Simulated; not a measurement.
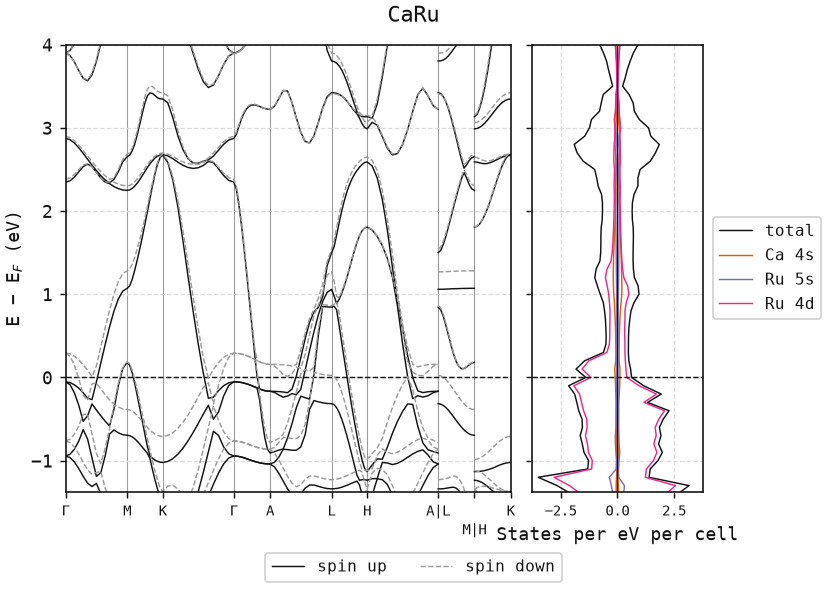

Band structure and density of states. Energies are counted from the Fermi level. The partial curves are projected on Löwdin-orthogonalised atomic shells; they sum to less than the total at higher energies, where shells without a projector contribute. Spin-down states are drawn negative.

Q: Which Bravais lattice do the labels of the path belong to?

A: A hexagonal (primitive) lattice: the path Γ–M–K–Γ–A–L–H–A|L–M|H–K runs through the special points of its Brillouin zone.

Input of the run:

```
crystal:
  lattice:
    - [3.1365725775, 0.0, 0.0]
    - [-1.5682862888, 2.7163515329, 0.0]
    - [0.0, 0.0, 4.608560236]
  atoms:
    - { symbol: Ca, position: [0.3333333333, 0.6666666667, 0.0] }
    - { symbol: Ru, position: [0.6666666667, 0.3333333333, 0.5], spin: 0.38 }
basis:
  ecutwfc: 420
kpoints:
  mp_grid: { grid: [24, 24, 12] }
  band_path:
    path:
      - [[0.0, 0.0, 0.0], [0.5, 0.0, 0.0], [0.33333333, 0.33333333, 0.0], [0.0, 0.0, 0.0], [0.0, 0.0, 0.5], [0.5, 0.0, 0.5], [0.33333333, 0.33333333, 0.5], [0.0, 0.0, 0.5]]
      - [[0.5, 0.0, 0.5], [0.5, 0.0, 0.0]]
      - [[0.33333333, 0.33333333, 0.5], [0.33333333, 0.33333333, 0.0]]
    npoints: 14
hamiltonian:
  xc: pbe
scf:
  occupations: { method: gaussian, width: 0.1 }
  n_extra_bands: 6
output:
  forces: true
  stress: true
  eigenvalues: true
  populations: true
  dos: { projected: true, de: 0.02, nscf_kmesh: { grid: [29, 29, 15] } }
  bader: true
  write_density: true
  write_potential: true
  elf: true
  volumetric_format: npy
magnetization:
  spin_polarized: true
checkpoint:
  read: start.run
  write: ck
  compress: false
  write_wavefunctions: false
  write_every: 100000
```

Command:
```bash
dft run input.yaml --threads 1 --pin off --max-ram 2048MiB --backend cpu --events-out ev --progress --plain --runs-dir out
```

Q: Does this material conduct, going by its bands?

A: A metal: bands cross the Fermi level along this path.

Q: Is the cell magnetic? Give the net moment.

A: The two spin channels differ: the cell has a net moment of 0.3 μB, with spin up in the majority.

Q: Which levels at K lie nearest to the Fermi level?

A: At K the nearest levels lie 0.71 eV below and 2.67 eV above the Fermi level.

Q: What is the density of states at the Fermi level?

A: The density of states at the Fermi level isn't well fixed here: it changes fast, and within 0.3 eV it runs from 1.1 to 3.8 per eV and cell.

The structure is an invented one, so it need not be a known or stable phase.

Run time: the run behind this (2 atoms in its input, 3 SCF iterations) needed 85 s of wall time on one thread of Intel Xeon Platinum 8375C (Ice Lake), with a peak memory of 0.87 GiB. The host was shared, and the program was a development build.
